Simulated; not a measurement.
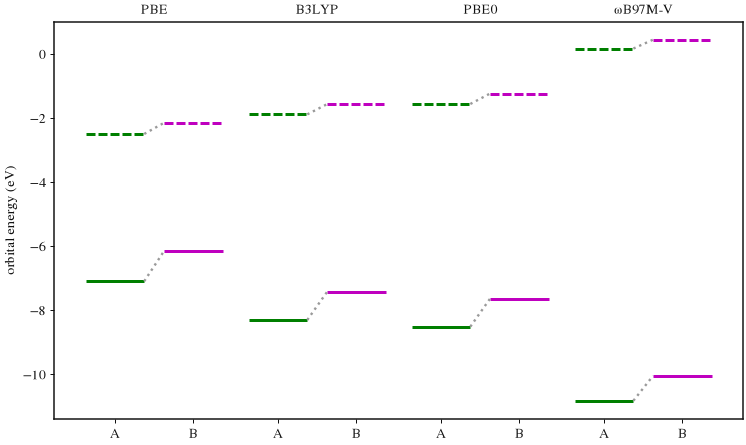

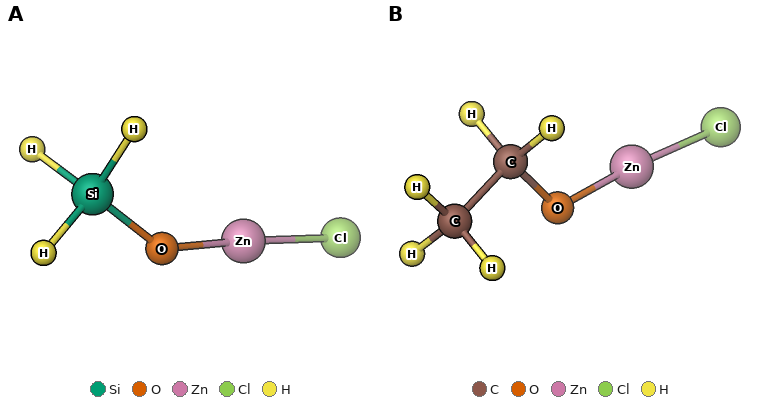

One change: A, ZnSiH₃OCl (SMILES [SiH3][O][Zn][Cl]), becomes B, C₂H₅ClOZn (SMILES CC[O][Zn][Cl]). SiH₃ on O is replaced by C₂H₅. HOMO (solid) and LUMO (dashed) computed in def2-TZVPP at PBE0-D4/def2-TZVP geometries, both minima by their frequencies, gas phase. Empty levels above zero depend strongly on the basis.

Q: What does the change do to HOMO and LUMO?

A: PBE: the HOMO rises by 0.93 eV, the LUMO rises by 0.34 eV, and the separation goes from 4.60 to 4.01 eV. B3LYP: the HOMO rises by 0.87 eV, the LUMO rises by 0.32 eV, and the separation goes from 6.42 to 5.87 eV. PBE0: the HOMO rises by 0.87 eV, the LUMO rises by 0.32 eV, and the separation goes from 6.95 to 6.41 eV. ωB97M-V: the HOMO rises by 0.78 eV, the LUMO rises by 0.28 eV, and the separation goes from 10.99 to 10.49 eV.

Q: Do the functionals agree on the effect?

A: They agree on the direction for both levels; the HOMO shift lies between 0.78 and 0.93 eV and the LUMO shift between 0.28 and 0.34 eV, while the separations themselves differ by up to 6.5 eV between functionals.

Note: one conformer of each flexible molecule.
